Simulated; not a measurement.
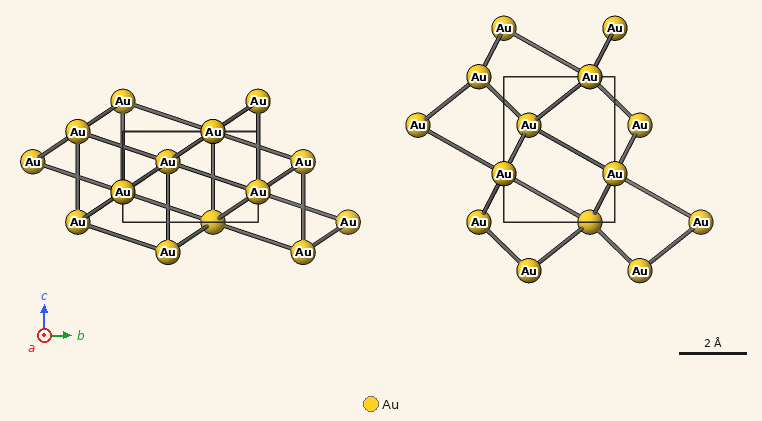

Two geometries of crystalline Au (built on the trigonal selenium_152 type) (coarse preliminary run), drawn at one scale. One is the start of a relaxation, the other its converged end. A ball-and-stick model of the cell of the calculation, seen along the a axis.

Method: DFT PBEsol, scalar-relativistic, plane waves, PAW. Settings: plane-wave cutoff 420 eV; k-point mesh 6 × 6 × 4; occupations gaussian; smearing width 0.1 eV; no spin polarisation; cell and atoms relaxed; force threshold 0.04 eV/Å; at most 70 steps.

Q: Which of the two is the end point?

A: The left one is the relaxed one. Case: trigonal selenium type (P3_121, No. 152). The largest moves relative to the cell, 0.50 Å, are those of Au atoms. Cell: a = b 3.838 → 4.673 Å (+21.8 %), c 4.354 → 2.713 Å (−37.7 %). Volume −7.6 %. Among the contacts that change: Au–Au 4.354 → 2.713 Å, Au–Au 2.086 → 2.845 Å, Au–Au 3.020 → 2.846 Å. Among the angles between lasting bonds that change: Au–Au–Au 103.1° → 69.6°, Au–Au–Au 78.9° → 110.4°, Au–Au–Au 99.0° → 69.6°. The space group (tolerance 0.01 Å) goes from P3_121 (No. 152) to R-3m (No. 166). After 16 accepted moves (21 points after the start) the energy has fallen by 9.863 eV per cell of the calculation. Largest force component: 20 eV/Å at the start, 0.002 eV/Å at the end. The pressure goes from 89.91 to 0.05 GPa. The line search rejected the trial steps at points 10, 17, 18 of the run. The SCF was repeated twice at an unchanged geometry on a basis and grid sized afresh for the cell, which shifted the energy by 74.7 meV per cell of the calculation at most. The run took of the order of 110 core-seconds on a shared host.
